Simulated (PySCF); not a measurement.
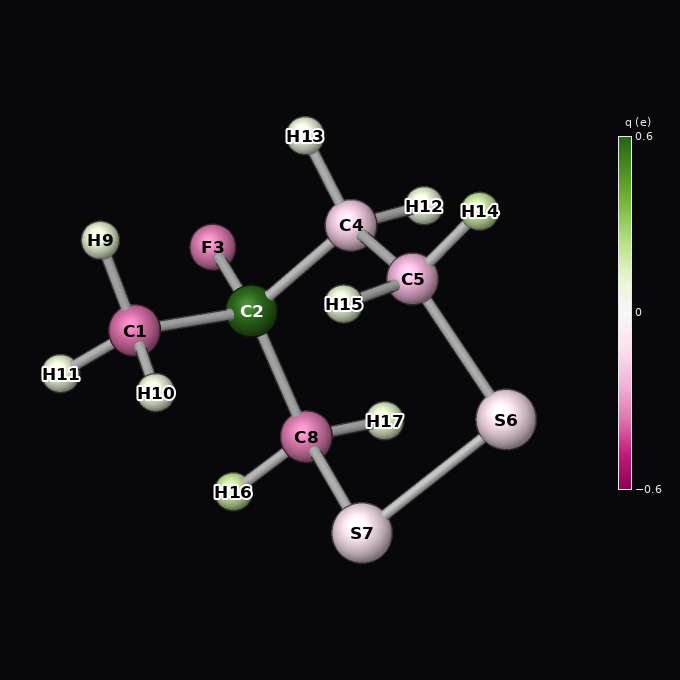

Atoms are coloured by their ESP-fitted charges. The geometry was computed by an optimisation with GFN2-xTB. No frequency run is at hand to confirm it as a minimum. Method: PBE0/pcSseg-1, gas phase (PySCF 2.14.0).

Question: Which atom carries the highest charge (most positive or least negative)?

Answer: C2 (0.58 e).

Question: And the lowest?

Answer: C1 (−0.37 e).

Give the ESP-fitted charges atom by atom.

| atom | value (e) |
| --- | --- |
| C1 | −0.37 |
| C2 | 0.58 |
| F3 | −0.35 |
| C4 | −0.16 |
| C5 | −0.24 |
| S6 | −0.10 |
| S7 | −0.09 |
| C8 | −0.34 |
| H9 | 0.11 |
| H10 | 0.09 |
| H11 | 0.10 |
| H12 | 0.09 |
| H13 | 0.07 |
| H14 | 0.18 |
| H15 | 0.11 |
| H16 | 0.19 |
| H17 | 0.13 |

The PBE0/pcSseg-1 NMR shielding run behind this (17 atoms in its input) took 34 s of wall time on one thread of Arm Neoverse V2, with a peak memory of 0.86 GiB. The host was shared, so the time is rough.
